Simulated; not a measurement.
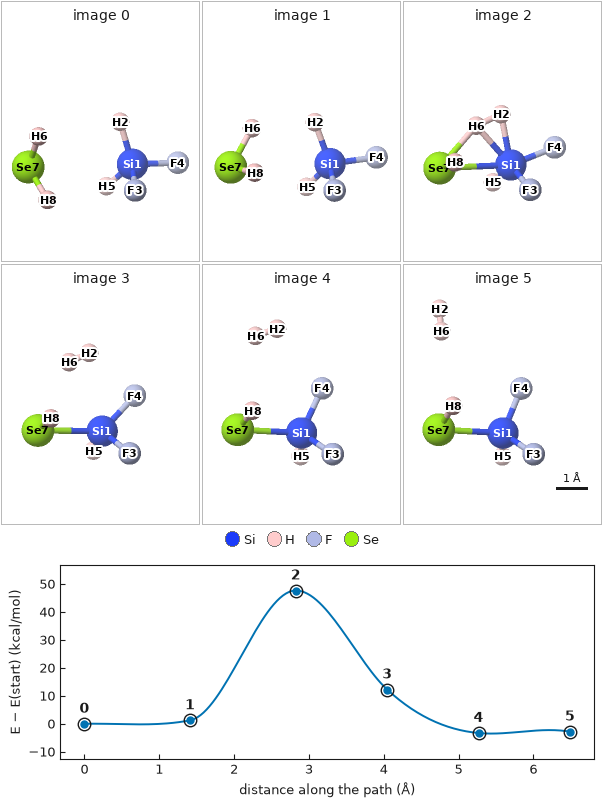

A nudged-elastic-band calculation for SiH4SeF2, made up of SiH2F2 and H₂Se. Images are numbered from 0 (start) to 5 (end). The picture is a ball-and-stick view, seen at a tilt.

Computed with RKS CAM-B3LYP-D4/def2-SVPD. Set-up: 4 movable images; climbing image.

> Read off the barrier and say what moves.

The energy climbs by 47.7 kcal/mol to image 2 and then falls by 50.5 kcal/mol, so the end point sits at −2.8 kcal/mol. Image 4 lies below both ends, at −3.3 kcal/mol, so an end isn't at the bottom of its valley. Breaking: H6–Se7 (1.47 → 1.89 at the top → 3.41 Å), Si1–H2 (1.47 → 1.69 at the top → 4.56 Å). Forming: H2–H6 (3.34 → 0.96 at the top → 0.75 Å), Si1–Se7 (3.62 → 2.55 at the top → 2.25 Å). The band converged in 21 iterations. The largest component of the band force went from 3.6 to 0.023 eV/Å. The climbing image converged on the top of the path. Its curvatures weren't checked. The largest force component is 1.23 eV/Å at the start and 1.41 eV/Å at the end; unless such forces sit on atoms held in place, that end is no minimum, and the barrier measured from it can be far off.

Limits of the set-up: the start holds two separate molecules, 3.0 Å apart at their closest, whose relative position is a soft coordinate.

Cost: 4.6 min on 4 threads of Intel Xeon Platinum 8488C, on a shared host.
